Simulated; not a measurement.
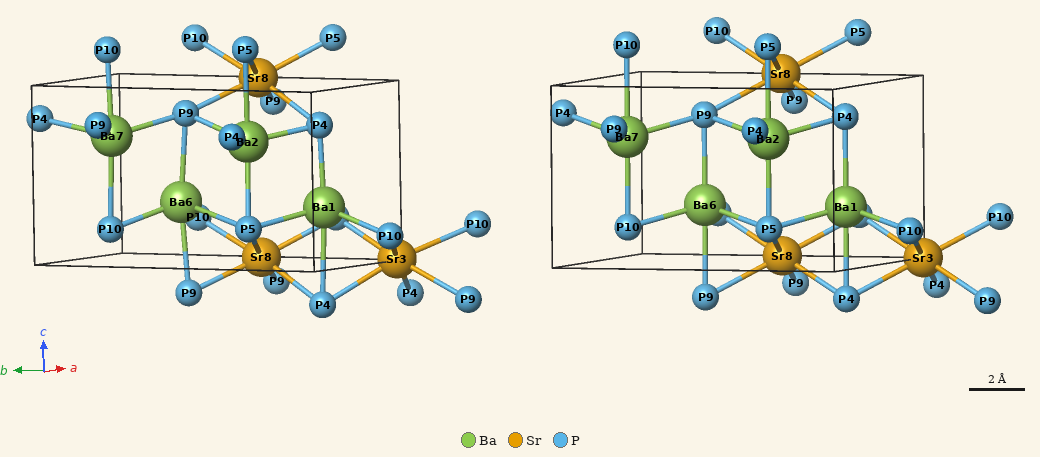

Two geometries of solid Ba2SrP2 (built on the Li2ZrN2-164 type type), drawn at one scale. One is the start of a relaxation, the other its converged end. The picture is a ball-and-stick view of the cell of the calculation, seen from a free direction.

Computed with DFT, PBEsol, plane waves, PAW. Set-up: plane-wave cutoff 420 eV; k-point mesh 4 × 4 × 4; occupations fermi dirac; smearing width 0.05 eV; no spin polarisation; cell and atoms relaxed; force threshold 0.01 eV/Å; at most 120 steps.

**Which of the two is the end point?**

The right one is the relaxed one. Case: shaken. P4 moves most relative to the cell: 0.24 Å roughly along [1 −1 3]. By element the largest moves are P 0.24 Å, Ba 0.22 Å, Sr 0.16 Å. Cell: a 5.136 → 5.275 Å (+2.7 %), b 10.483 → 10.550 Å (+0.6 %), c 6.692 → 6.785 Å (+1.4 %), α 89.0° → 90.0°, β 91.6° → 90.0°, γ 119.2° → 120.0°. Volume +4.0 %. Among the contacts that change: Ba2–P4 2.812 → 3.119 Å, P5–Ba6 3.413 → 3.119 Å, Ba1–P4 3.067 → 3.357 Å, Ba7–P10 3.199 → 3.425 Å. Bond angles that change, for instance: P5–Ba2–P5 168.0° → 180.0°, P9–Ba6–P9 170.1° → 180.0°, P4–Sr3–P10 171.7° → 180.0°. The space group (tolerance 0.01 Å) goes from P1 (No. 1) to P-3m1 (No. 164). Over 5 accepted moves (7 points after the start) the energy falls by 71.6 meV per atom. Largest force component: 1.4 eV/Å at the start, 0.0014 eV/Å at the end. Pressure: 2.21 GPa at the start and 0.00 GPa at the end. The SCF was repeated twice at an unchanged geometry on a basis and grid sized afresh for the cell, which shifted the energy by 0.1 meV per atom at most.

Cost: a run of the PBEsol relaxation behind this (10 atoms in its input) needed 45 s on one NVIDIA H100 GPU, with 2 threads of AMD EPYC 7R13 (Zen 3). The host was shared, and the program was a development build.
